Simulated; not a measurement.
# Run report: ZrC, single-point calculation

ZrC (2 atoms in the cell), computed with DFT, PBE, all-electron PAW with datasets made for the crystal, scalar-relativistic, no spin polarisation.

Its volume is 0.80 times that of the source entry. It belongs to a series of runs on one base structure; here: volume scaled by 0.8, crystal datasets. Figures and captions count atoms from 1; the log counts them from 0 in places.

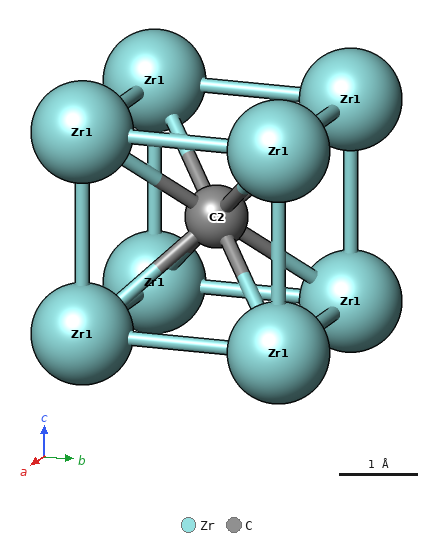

The structure (ball-and-stick view of the cell of the calculation, seen slightly off an axis; atoms are numbered from 1 in the order of the input).

**Results in brief**

```tsv
quantity	value
outcome	converged
space group (tolerance 0.01 Å)	Pm-3m (221)
electrons in bands (core shells apart)	16
free energy	−98962.4020 eV
Fermi energy	22.442 eV
pressure	66.74 GPa
largest force (length of the vector)	under 0.001 eV/Å
hardware	1 thread of Arm Neoverse V2, 112 GiB of memory available, shared host
wall time	8.1 s
peak memory	0.44 GiB
```

The cell is under a pressure of 67 GPa at this level, so it is not at its equilibrium volume.

**Input file**
```yaml
crystal:
  lattice:
    - [2.712947938, 0.0, 0.0]
    - [0.0, 2.712947938, 0.0]
    - [0.0, 0.0, 2.712947938]
  atoms:
    - { symbol: Zr, position: [0.0, 0.0, 0.0] }
    - { symbol: C, position: [0.5, 0.5, 0.5] }
kpoints:
  mp_grid: { grid: [14, 14, 14] }
scf:
  occupations: { method: fermi_dirac, width: 0.1 }
hamiltonian:
  xc: pbe
  pseudopotentials: { kind: all_electron, datasets: crystal }
output:
  forces: true
  stress: true
  eigenvalues: true
```

Command:
```bash
dft run input.yaml --threads 1 --pin off --max-ram 2048MiB --backend cpu --events-out ev --progress --plain --runs-dir out
```

**Log**
```
hamiltonian.pseudopotentials.datasets: crystal makes datasets for this crystal and solves the spheres of its atoms anew in each pass: cutoff 320.0 eV, the density's 1280.0 eV; recipe 6163b5cbec43.33, for an error of 0.50 meV an atom under PBE, 1.0 meV for the cell; an energy difference from a run of another recipe may be off by several times the error for the cell, under r2SCAN by more, where some 0.1 meV an atom stays at smaller errors; C in spheres of 1.021 Å, 4 of its electrons in bands; Zr in spheres of 1.323 Å, 12 of its electrons in bands
Engine: dft, aarch64-unknown-linux-gnu
Pseudopotentials: kind: all_electron
Pseudopotential: Zr, paw, valence charge 12, recommended cutoff 320 eV (normal), crystal/all_electron/pbe/scalar/gaussian/Zr, Koelling and Harmon's equation, gaussian nucleus
Pseudopotential: C, paw, valence charge 4, recommended cutoff 320 eV (normal), crystal/all_electron/pbe/scalar/gaussian/C, Koelling and Harmon's equation, gaussian nucleus
Functional definition: PBE
  parameter kappa = 0.804
  parameter beta = 0.06672455060314922
  exchange = pbe_x(kappa = kappa, mu = beta*pi^2/3)
  correlation = pbe_c(beta = beta)
Crystal: 2 atoms, lattice volume = 19.968 Å³
Basis set: ecut = 320 eV, 251 PW (Γ), exchange–correlation on 32×32×32 points (8 copies of the dense FFT grid, shifted against one another)
Bands: 12, of which v1, the nominal top of the filled ones, is band 8 counted from 1 (7 counted from 0)
Symmetry: 48 space group operations
Space group: Pm-3m (ITA 221), of the structure as read, at distance tolerance 2.7e-5 Å
k-points: 120 of 2744
Non-local potential: Zr, projectors of the file, l = 0: 2, l = 1: 2, l = 2: 2
Non-local potential: C, projectors of the file, l = 0: 1, l = 1: 2
PAW form: soft (Blöchl's): semilocal exchange-correlation on the pseudo side does not see the compensation charge
PAW one-centre angular grid: Zr, 590 points (default); XC on its mesh's 1879 points in the sphere
PAW one-centre angular grid: C, 110 points (default); XC on its mesh's 1977 points in the sphere
Initial density: superposition of atomic densities (neutral atoms: chi_scale 0, normalization atom)
Initial wavefunctions: pseudopotential atomic-orbital guess
Functional: x = pbe(κ = 0.804, μ = 0.2195149727645171), c = pbe(β = 0.06672455060314922)
iter 1 solved again at ethr=5.26e-2 eV; its pass at ethr=1.00e-1 eV (dr2=8.41e0 eV) is discarded
SCF iter   1: F=—  HF=-98963.874280 eV  |F-HF|=—  |Δ(HF+E_count)|=         —  Δρ=1.69e-1  dr2=8.24e0  ethr=5.26e-2  ⟨swp⟩=2.0  Hψ=7477  notcnv=0
preconditioner: auto → none  [metal: Δε(μ)=0.011 eV  Ē_g=18.967 eV  σ=0.100 eV  W_gap=0.03  n_scr=6 (ndim 8)  ℏωp=31.1 eV  f_vac=0.000  D(μ)=0.68/eV (n_scr^D=6)  sad-step TF]
iter 2 solved again at ethr=1.75e-3 eV; its pass at ethr=5.15e-2 eV (dr2=2.81e-1 eV) is discarded
SCF iter   2: F=—  HF=-98962.404400 eV  |F-HF|=—  |Δ(HF+E_count)|=    1.47e0  Δρ=3.03e-2  dr2=2.55e-1  ethr=1.75e-3  ⟨swp⟩=3.1  Hψ=6087  notcnv=0  defer=10
eigensolver tolerance schedule: the retry pair's looser diagonalisation over-reported the residual by 0.10 of it (diagonalisation noise at 0.10 of the residual, at the tolerance the schedule requests for it); recorded, not acted on — ethr = c·dr2/N_el stays at c = 1.0e-1
SCF iter   3: F=—  HF=-98962.395350 eV  |F-HF|=—  |Δ(HF+E_count)|=   9.05e-3  Δρ=2.18e-2  dr2=9.06e-2  ethr=1.59e-3  ⟨swp⟩=3.2  Hψ=3617  notcnv=0  defer=3
SCF iter   4: F=—  HF=-98962.409573 eV  |F-HF|=—  |Δ(HF+E_count)|=   1.42e-2  Δρ=1.14e-2  dr2=3.94e-2  ethr=5.66e-4  ⟨swp⟩=3.0  Hψ=3249  notcnv=0
SCF iter   5: F=—  HF=-98962.402206 eV  |F-HF|=—  |Δ(HF+E_count)|=   7.37e-3  Δρ=4.34e-3  dr2=5.28e-3  ethr=2.46e-4  ⟨swp⟩=2.2  Hψ=3558  notcnv=0  defer=1
SCF iter   6: F=—  HF=-98962.402112 eV  |F-HF|=—  |Δ(HF+E_count)|=   9.43e-5  Δρ=1.41e-3  dr2=5.83e-4  ethr=3.30e-5  ⟨swp⟩=2.8  Hψ=2594  notcnv=0  defer=1
SCF iter   7: F=—  HF=-98962.402013 eV  |F-HF|=—  |Δ(HF+E_count)|=   9.84e-5  Δρ=4.39e-4  dr2=5.87e-5  ethr=3.65e-6  ⟨swp⟩=2.4  Hψ=3236  notcnv=0
SCF iter   8: F=—  HF=-98962.401996 eV  |F-HF|=—  |Δ(HF+E_count)|=   1.73e-5  Δρ=5.92e-5  dr2=1.10e-6  ethr=3.67e-7  ⟨swp⟩=3.0  Hψ=2668  notcnv=0
SCF iter   9: F=-98962.401996 eV  HF=-98962.401996 eV  |F-HF|=7.07e-9  |Δ(HF+E_count)|=   8.43e-8  Δρ=1.03e-5  dr2=1.26e-8  ethr=6.85e-9  ⟨swp⟩=3.3  Hψ=2986  notcnv=0
SCF 1 converged in 9 iterations: F = -98962.401994 eV  dr2 = 1.26e-8
  Residual-converged pass: ⟨swp⟩=3.9  Hψ=3632  notcnv=0  max |occ|·‖R‖ = 5.2e-6 eV (tolerance 5.3e-6 eV)  dr2=1.39e-8  dr2_onsite=1.09e-8  max |Δocc| = 6.2e-8
  greatest PAW one-centre occupation: 0.994 electrons in one spin orbital (limit 2), on the Zr atom at site 0 (counted from 0), in its partial waves of l = 0
```

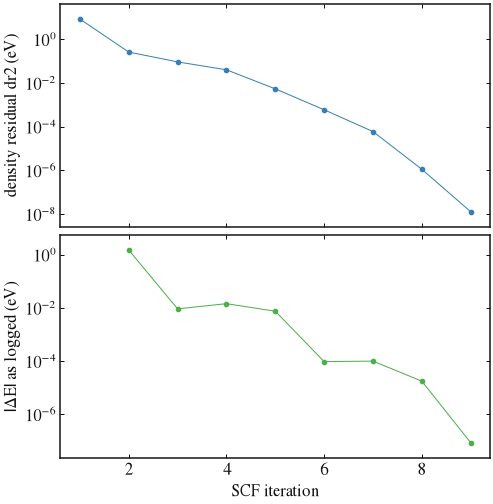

Convergence of the self-consistent field: density residual dr2 and size of the energy change against the SCF iteration. The residual falls at every step.

```
SCF converged after 9 iterations
Free energy (F): -98962.401994 eV
Harris-Foulkes:  -98962.401994 eV  (|F-HF|=7.07e-9)
Internal energy: -98962.343246 eV  (E = F + TS)
E sigma→0 (E₀):  -98962.372620 eV
Entropy (-TS):   -0.058747 eV (-29.374 meV/atom)
Past the cutoff: the bands carry plane waves up to 1.75 times it, of which those up to 1.5 times it add -0.000303 eV an atom, each by itself; the spheres take 0.000113 eV an atom off the energy for waves past 1.75 times it
By the cutoff:   a pressure is off by up to 0.006 GPa (1.2 times the spheres' own share and the shells' term, over an atom's volume, and 0.004 GPa: a bound that held against runs at twice the plane waves)
Past the cutoffs: a stress includes 0.0026 GPa for waves and charges beyond them, in addition to the slope of what the spheres take
In the spheres:  the bands' charges fall short by 1.1e-7 e at most (sound up to 1e-3)
Fermi energy:    22.442448 eV
--- Per-component energies (eV) ---
  E_band       = 69.200824
  E_kinetic    = 317.040677
  E_local      = -208.447345  (includes V_loc(G=0)·N_el)
  E_nonlocal   = 7.287168
  E_hartree    = 159.540021
  E_xc         = -146.230296
  E_vxc        = -190.717688  (∫ρ·V_xc dr)
  E_paw        = -99432.555177  (= ΣΔE_a)
  E_vpaw       = -1925.147136  (= ΣTr[D̂ρ^β])
  E_ewald      = -1409.083701
  E_smearing   = -0.058747  (= −TS)
  E_closure    = 1750.105408  (closes the sum)
  Σ components = -98962.401994   (vs F -98962.401994, Δ=0.00e0)
  The terms above E_closure are by the made datasets' own strengths, without shells solved beside the bands.
--- Forces (eV/Å), atoms counted from 1 ---
  atom   1  Zr    -0.00000000     0.00000000    -0.00000000
  atom   2  C      0.00000000    -0.00000000    -0.00000000
  max |Σ_I F_I| component: 1.41e-30 eV/Å
--- Stress (GPa, compression-positive) ---
       66.735945      -0.000000       0.000000
       -0.000000      66.735945       0.000000
        0.000000       0.000000      66.735945
  P = ⅓ Tr σ = 66.7359 GPa (667.359 kbar)
--- Band table (eV; the first three rows and the last of 120) ---
  k-point 0: bands = ["-25.8786", "-2.8986", "-2.8986", "-2.8986", "9.6938", "19.7107", "19.7107", "23.9456", "23.9456", "23.9456"]
  k-point 1: bands = ["-25.8628", "-3.0415", "-2.8856", "-2.8856", "9.8397", "19.7681", "19.7737", "23.7365", "23.7365", "23.8785"]
  k-point 2: bands = ["-25.8182", "-3.4256", "-2.8491", "-2.8491", "10.2463", "19.7642", "19.9342", "23.2068", "23.2068", "23.9504"]
  k-point 119: bands = ["-24.9414", "-4.3847", "-4.3847", "-4.3847", "15.1045", "15.5999", "15.5999", "15.5999", "32.5177", "32.5177"]
```
